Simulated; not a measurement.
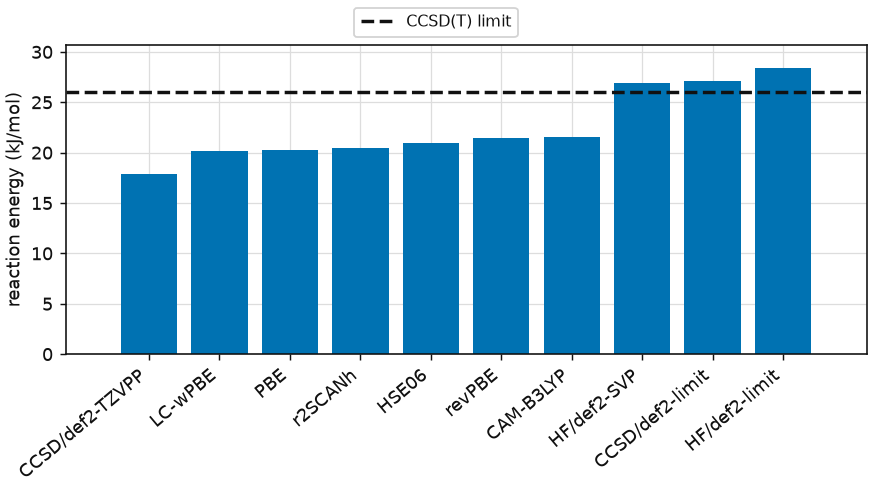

Electronic reaction energy of SnH₃SeCl ([Cl][SnH2][SeH]) + GeH₂Cl₂ ([Cl][GeH2][Cl]) → GeH₂SeCl₂ ([Cl][GeH]([Cl])[SeH]) + SnH₃Cl ([Cl][SnH3]) (SMILES in brackets) at several levels (functionals in def2-TZVPP unless a basis is named), isolated molecules at PBE0-D4 triple-zeta geometries, minima by their frequencies, no zero-point or thermal terms. The line is frozen-core CCSD(T) at the basis limit (MP2 extrapolated from triple and quadruple zeta, plus CCSD(T) less MP2 in a smaller set). The distance of CCSD/def2-TZVPP and HF/def2-SVP to the limit includes basis error. Core potentials past Kr. The limit lies 9.2 kJ/mol from CCSD(T)/def2-TZVPP, so the line itself is uncertain by a part of that.

**What do zero-point energy and temperature add?**

Zero-point change −3.1 kJ/mol; at 298.15 K and 1 bar the CCSD(T) limit plus thermal terms gives an enthalpy of reaction of 23.6 and a free energy of 25.3 kJ/mol (harmonic PBE0-D4 modes, ideal gas).

**Give the values.**

```
          level  kJ/mol  less CCSD(T) limit
CCSD/def2-TZVPP    17.9                −8.1
        LC-wPBE    20.2                −5.8
            PBE    20.2                −5.8
        r2SCANh    20.4                −5.6
          HSE06    20.9                −5.1
         revPBE    21.4                −4.6
      CAM-B3LYP    21.5                −4.5
    HF/def2-SVP    26.9                 0.9
CCSD/def2-limit    27.1                 1.1
  HF/def2-limit    28.4                 2.4
  CCSD(T) limit    26.0                 0.0
```

Note: no scalar relativity up to krypton; outer-core shells are correlated without core-valence functions, which makes the correlated values less sure; spin-orbit coupling is left out, and with Sn it can shift these values.
